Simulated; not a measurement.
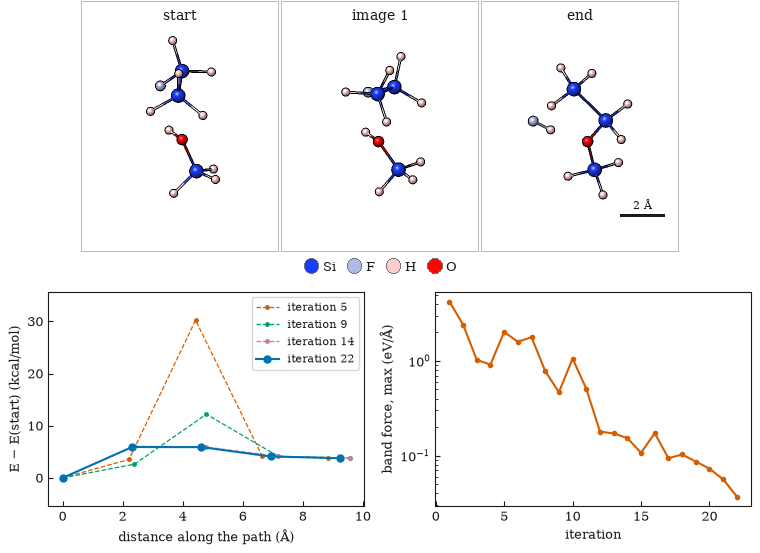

A nudged-elastic-band calculation for Si3H9OF. Images are numbered from 0 (start) to 4 (end). The plot follows the band through its iterations. Style: ball-and-stick. Shown from a free direction.

The calculation used RHF/def2-SVP. Set-up: 3 movable images; no climbing image; force threshold 0.05 eV/Å; iteration limit 60; starting path through a guess of the saddle point.

Question: Did the band converge, and can the barrier be trusted?

Answer: The run is converged, with reservations. The band converged in 22 iterations. The largest component of the band force went from 4.2 to 0.037 eV/Å. No image climbed, so unless symmetry puts the highest image on the saddle point, the true maximum along this path can be higher. So few images resolve the path coarsely. The first iteration put the highest image at 55.38 kcal/mol. The highest point, image 1, lies 5.92 kcal/mol above the start and 2.13 kcal/mol above the end; the end is at +3.79 kcal/mol relative to the start. Images 1 and 2 are nearly level, so the maximum lies between them.

The run took 2.3 min on 2 threads of Arm Neoverse V1, on a shared host, peak memory 0.3 GiB.
